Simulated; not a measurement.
```xyz
7
charge 0, multiplicity 2
O     0.3739    0.7631   -0.5304
Si   -1.4397    0.3048   -0.6724
Al    0.5859   -0.2688    0.9876
H     0.5429    1.7084   -0.5073
H    -1.1112   -0.6278    0.6636
H     0.6980    0.6596    2.2629
H     1.4122   -1.5821    0.7093
```

Describe the molecule in this file.

It has 7 atoms: 1 aluminium, 4 hydrogen, 1 oxygen and 1 silicon (AlH4OSi). This geometry has C1 symmetry. It is an open-shell species. Coordination, clear cases only: 1 O trigonal pyramidal.

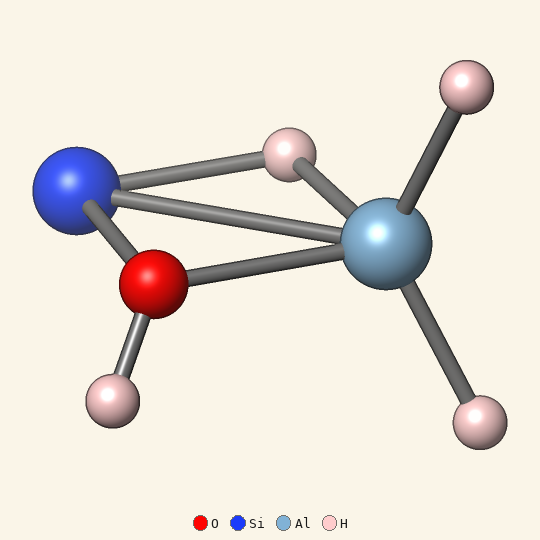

Source: calculation with the program.

Run time: the B3LYP-D4/def2-TZVPP run behind this (7 atoms in its input) needed 3.3 s on 2 threads of Arm Neoverse V2. The host was shared, so the time is rough. The program was a development build.
